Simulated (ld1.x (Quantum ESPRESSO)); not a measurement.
**Cd: generating and testing an ultrasoft potential**

Do these settings give a usable potential? It is generated, then checked for transferability, scattering, ghosts and hardness.

Program: ld1.x (Quantum ESPRESSO) 7.5. Reference atom: PBE, scalar-relativistic, spherical and spin-unpolarised. All values are calculated.

## 1. Starting point

The settings as typed:

* element: cadmium (Cd, Z = 48)
* type: ultrasoft
* frozen core: [Ar] 3d10
* valence charge: 20
* reference configuration: 4s2 4p6 4d10 5s0 5p0 (charge +2)
* partial waves: 4s (bound): rcut 1.75, rcutus 1.85 bohr; 5s (bound, empty): rcut 1.75, rcutus 1.85 bohr; 4p (bound): rcut 1.40, rcutus 1.50 bohr; 5p (bound, empty): rcut 1.40, rcutus 1.50 bohr; 4d (bound): rcut 1.85, rcutus 2.20 bohr; 4d channel at -1.5 Ry: rcut 1.85, rcutus 2.20 bohr
* local potential: all-electron potential smoothed inside 1.35 bohr (lloc = -1)
* core correction: not asked for
* augmentation charge: PSQ, inside the norm-conserving radii

## 2. Generating the potential

Cd.in

```
 &input
   title='Cd', zed=48., rel=1, dft='PBE', iswitch=3,
   config='[Kr] 4d10 5s0 5p0',
   nld=3, rlderiv=2.40, eminld=-11.0, emaxld=5.0, deld=0.04
 /
 &inputp
   pseudotype=3, tm=.true., lloc=-1, rcloc=1.35,
   nlcc=.false.,
   which_augfun='PSQ', rmatch_augfun_nc=.true.,
   file_pseudopw='Cd.UPF', file_wfcaegen='ae.wfc', file_wfcncgen='nc.wfc', file_beta='beta', file_chi='chi', file_wfcusgen='us.wfc'
 /
6
4S  1  0   2.00   0.00  1.75  1.85  0.0
5S  2  0   0.00   0.00  1.75  1.85  0.0
4P  2  1   6.00   0.00  1.40  1.50  0.0
5P  3  1   0.00   0.00  1.40  1.50  0.0
4D  3  2  10.00   0.00  1.85  2.20  0.0
4D  3  2   0.00  -1.50  1.85  2.20  0.0
 &test
   configts(1)='4s2 4p6 4d10 5s0 5p0'
 /
```

The run is started by

```bash
$ ld1.x < Cd.in > Cd.out
```

What the program wrote to Cd.out (without the banner and most projector matrices):

```text
     Program LD1 v.7.5
     --------------------------- All-electron run ----------------------------

     Cd
     scalar relativistic calculation

     atomic number is 48.00
     dft =PBE   lsd =0 sic =0 latt =0  beta=0.20 tr2=1.0E-14
     Exchange-correlation= PBE
                           (   1   4   3   4   0   0   0)
     mesh =1239 r(mesh) =  99.86297 a.u. xmin = -7.00 dx = 0.01250
     1 Ry =  13.60569312 eV, c = 137.03599908

     n l     nl                  e(Ry)          e(Ha)          e(eV)
     1 0     1S 1( 2.00)     -1951.0035      -975.5017    -26544.7546
     2 0     2S 1( 2.00)      -290.8194      -145.4097     -3956.7999
     2 1     2P 1( 6.00)      -261.0868      -130.5434     -3552.2669
     3 0     3S 1( 2.00)       -55.3274       -27.6637      -752.7679
     3 1     3P 1( 6.00)       -45.5742       -22.7871      -620.0682
     4 0     4S 1( 2.00)        -9.1745        -4.5872      -124.8250
     4 1     4P 1( 6.00)        -6.3135        -3.1567       -85.8994
     3 2     3D 1(10.00)       -30.3122       -15.1561      -412.4182
     4 2     4D 1(10.00)        -2.2376        -1.1188       -30.4435
     5 0     5S 1( 0.00)        -1.5666        -0.7833       -21.3144
     5 1     5P 1( 0.00)        -1.0727        -0.5363       -14.5944

     final scf error:  7.0E-15 reached in  36 iterations

     Etot =  -11187.373385 Ry,   -5593.686692 Ha, -152211.969123 eV

     Ekin =   11641.504329 Ry,    5820.752164 Ha,  158390.735386 eV
     Encl =  -26986.257760 Ry,  -13493.128880 Ha, -367166.741622 eV
     Eh   =    4465.110537 Ry,    2232.555269 Ha,   60750.923728 eV
     Exc  =    -307.730490 Ry,    -153.865245 Ha,   -4186.886615 eV

     normalization and overlap integrals

     s(1S/1S) =  1.000000  <r> =   0.0304  <r2> =    0.0012  r(max) =   0.0196
     s(2S/2S) =  1.000000  <r> =   0.1317  <r2> =    0.0204  r(max) =   0.1112
     s(2P/2P) =  1.000000  <r> =   0.1149  <r2> =    0.0161  r(max) =   0.0888
     s(3S/3S) =  1.000000  <r> =   0.3583  <r2> =    0.1468  r(max) =   0.3259
     s(3P/3P) =  1.000000  <r> =   0.3571  <r2> =    0.1480  r(max) =   0.3178
     s(4S/4S) =  1.000000  <r> =   0.8795  <r2> =    0.8763  r(max) =   0.7916
     s(4P/4P) =  1.000000  <r> =   0.9600  <r2> =    1.0555  r(max) =   0.8427
     s(3D/3D) =  1.000000  <r> =   0.3347  <r2> =    0.1333  r(max) =   0.2668
     s(4D/4D) =  1.000000  <r> =   1.2520  <r2> =    1.8801  r(max) =   0.9790
     s(5S/5S) =  1.000000  <r> =   2.4708  <r2> =    6.8795  r(max) =   2.1518
     s(5P/5P) =  1.000000  <r> =   3.0058  <r2> =   10.2029  r(max) =   2.5956

     ------------------------ End of All-electron run ------------------------

     --------------------- Generating US pseudopotential ---------------------

      Generating local potential from pseudized AE potential:
      Matching radius rcloc =   1.3500

      Local pseudo, rcloc= 1.355 Estimated cut-off energy=    13.20 Ry
      Wfc-us  4S rcutus= 1.829  Estimated cut-off energy=    17.52 Ry
      Wfc-us  5S rcutus= 1.829  Estimated cut-off energy=    35.84 Ry
      Wfc-us  4P rcutus= 1.498  Estimated cut-off energy=    37.98 Ry
      Wfc-us  5P rcutus= 1.498  Estimated cut-off energy=    70.16 Ry
      Wfc-us  4D rcutus= 2.179  Estimated cut-off energy=    25.39 Ry
      Wfc-us  4D rcutus= 2.179  Estimated cut-off energy=    41.63 Ry

     Q pseudized with Bessel functions
     Expected ecutrho=     168.5684 due to l1=  1   l2=  1

     ------------------- End of pseudopotential generation -------------------

     [... the all-electron block is printed once more ...]


     Computing logarithmic derivative in   2.39305
     Computing logarithmic derivative in   2.39305
     Computing the partial wave expansion
     R is outside the sphere for l=    0 j= 0.00
     R is outside the sphere for l=    0 j= 0.00
     R is outside the sphere for l=    1 j= 0.00
     R is outside the sphere for l=    1 j= 0.00
     R is outside the sphere for l=    2 j= 0.00
     R is outside the sphere for l=    2 j= 0.00

     ---------------------- Testing the pseudopotential ----------------------

     Cd
     scalar relativistic calculation

     atomic number is 48.00   valence charge is 20.00
     dft =PBE   lsd =0 sic =0 latt =0  beta=0.20 tr2=1.0E-14
     mesh =1239 r(mesh) =  99.86297 xmin = -7.00 dx = 0.01250

     n l     nl             e AE (Ry)        e PS (Ry)    De AE-PS (Ry)
     1 0     4S   1( 2.00)       -9.17447       -9.17447       -0.00000
     2 1     4P   1( 6.00)       -6.31349       -6.31349       -0.00000
     3 2     4D   1(10.00)       -2.23756       -2.23756        0.00000
     2 0     5S   1( 0.00)       -1.56658       -1.56658        0.00000
     3 1     5P   1( 0.00)       -1.07267       -1.07266       -0.00001

     eps = 1.0E-15  iter =  4

     Etot =  -11187.373385 Ry,   -5593.686692 Ha, -152211.969123 eV
     Etotps =  -340.523424 Ry,    -170.261712 Ha,   -4633.057204 eV

     Ekin =      58.853690 Ry,      29.426845 Ha,     800.745245 eV
     Encl =    -718.503034 Ry,    -359.251517 Ha,   -9775.731789 eV
     Ehrt =     271.000763 Ry,     135.500381 Ha,    3687.153211 eV
     Ecxc =     -29.743541 Ry,     -14.871771 Ha,    -404.681497 eV
     Epseu=      77.868699 Ry,      38.934350 Ha,    1059.457627 eV

     ---------------------- End of pseudopotential test ----------------------
```

Wall time 1.1 s (1 thread of Neoverse-V1, shared host). This counts the later configuration tests of the new file too.

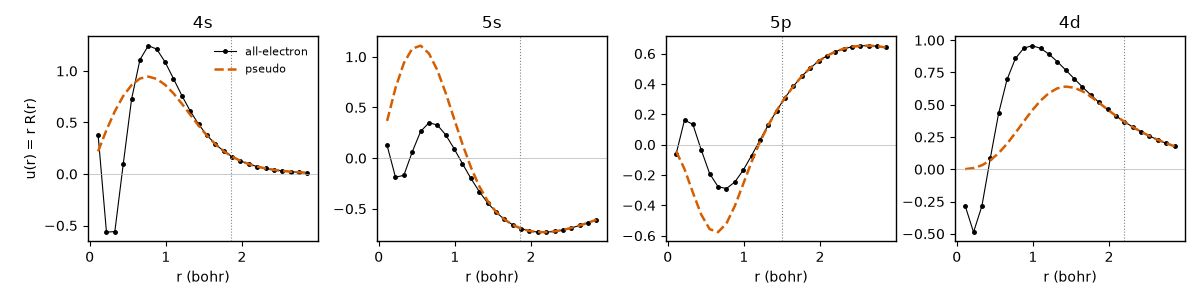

Bound waves of the atom and their pseudo partners (4s, 5s, 5p, 4d), with the matching radii dotted. The curves join 26 sampled radii, too few to resolve the innermost nodes.

## 3. Configuration tests

Cd.test.in

```
 &input
   title='Cd', zed=48., rel=1, dft='PBE', iswitch=2,
   config='[Kr] 4d10 5s0 5p0'
 /
 &test
   file_pseudo='Cd.UPF', nconf=8,
   configts(1)='4s2 4p6 4d10 5s0 5p0',
   configts(2)='4s2 4p6 4d10 5s2 5p0',
   configts(3)='4s2 4p6 4d10 5s1 5p0',
   configts(4)='4s2 4p6 4d9 5s0 5p0',
   configts(5)='4s2 4p6 4d10 5s1 5p1',
   configts(6)='4s2 4p5 4d10 5s2 5p0',
   configts(7)='4s2 4p6 4d8 5s0 5p0',
   configts(8)='4s2 4p6 4d9 5s2 5p1'
 /
```

The run is started by

```bash
$ ld1.x < Cd.test.in > Cd.test.out
```

Cd.test.out, the pseudopotential blocks:

```text
     ---------------------- Testing the pseudopotential ----------------------

     Cd
     scalar relativistic calculation

     atomic number is 48.00   valence charge is 20.00
     dft =PBE   lsd =0 sic =0 latt =0  beta=0.20 tr2=1.0E-14
     mesh =1239 r(mesh) =  99.86297 xmin = -7.00 dx = 0.01250

     n l     nl             e AE (Ry)        e PS (Ry)    De AE-PS (Ry)
     1 0     4S   1( 2.00)       -9.17447       -9.17447       -0.00000
     2 1     4P   1( 6.00)       -6.31349       -6.31349       -0.00000
     3 2     4D   1(10.00)       -2.23756       -2.23756        0.00000
     2 0     5S   1( 0.00)       -1.56658       -1.56658        0.00000
     3 1     5P   1( 0.00)       -1.07267       -1.07266       -0.00001

     eps = 1.0E-15  iter =  4

     Etot =  -11187.373385 Ry,   -5593.686692 Ha, -152211.969123 eV
     Etotps =  -340.523424 Ry,    -170.261712 Ha,   -4633.057204 eV

     Ekin =      58.853690 Ry,      29.426845 Ha,     800.745245 eV
     Encl =    -718.503034 Ry,    -359.251517 Ha,   -9775.731789 eV
     Ehrt =     271.000763 Ry,     135.500381 Ha,    3687.153211 eV
     Ecxc =     -29.743541 Ry,     -14.871771 Ha,    -404.681497 eV
     Epseu=      77.868699 Ry,      38.934350 Ha,    1059.457627 eV

     ---------------------- End of pseudopotential test ----------------------
```

7 tests gave no usable energy difference (4s2 4p6 4d10 5s2 5p0; 4s2 4p6 4d10 5s1 5p0; 4s2 4p6 4d9 5s0 5p0; 4s2 4p6 4d10 5s1 5p1; others); the test run stopped with "negative rho".

## 4. Logarithmic derivatives

Taken from the files of the generation run. The phase is arctan(r·u′/u) with u = r·R, unwrapped, with energies in Ry. A pole is an energy at which the radial function vanishes at the test radius. The pseudo phase is shifted by a multiple of π to meet the all-electron one at the reference energy. Levels narrower than the energy grid can be missing from the poles. Left out: p, d, where the overlap operator is not positive , so their phases aren't trusted. The last column is the largest difference on the grid between −1 and +1 Ry.

| channel | radius (bohr) | reference (Ry) | poles AE | poles PS | window around the reference with phases within 0.05 rad (Ry) | largest difference near zero (rad) |
| --- | --- | --- | --- | --- | --- | --- |
| s | 2.39 | -1.57 | -9.18, 0.94 | -9.18, 0.96 | below 4.7 | 0.001 |

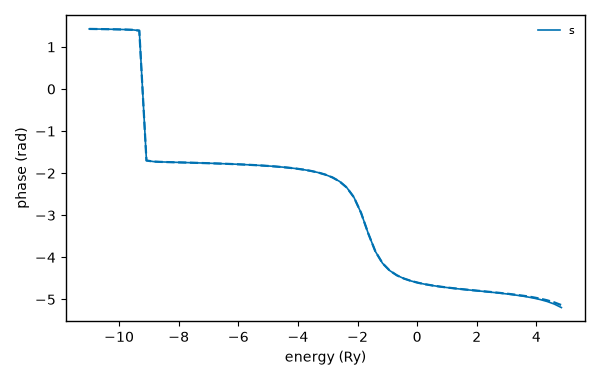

All-electron (solid) and pseudo (dashed) phases against energy.

## 5. Plane-wave convergence, by spherical Bessel functions

A separate test, outside the generator: the pseudo-atom's Hamiltonian at the reference potential is diagonalised in spherical Bessel functions j_l(qr) that vanish at 20 bohr, with q² up to the cutoff.

No cutoffs are read. The overlap operator is not positive in p, d (lowest eigenvalue -0.530), so the test is not defined there. The ghost test is not conclusive.

## 6. Results

| quantity | value |
| --- | --- |
| cutoffs | not determined |
| bound ghosts | not determined |
| configuration tests | no usable energy difference |
| largest phase difference near zero energy, channels read | 0.001 rad |
| lowest eigenvalue of the overlap (Bessel basis) | -0.530 (d) |
| density cutoff estimated by the generator | 169 Ry |

What this shows: The overlap operator is not positive definite in p, d, so a plane-wave run would break down once the basis is large enough. The test run broke off, so later configurations gave nothing; no test gave an energy difference. No cutoffs are read. Ghosts could not be judged. Near zero energy the phases of the channels with partial waves that could be evaluated agree within 0.001 rad. All of this concerns the isolated atom, not yet a solid.
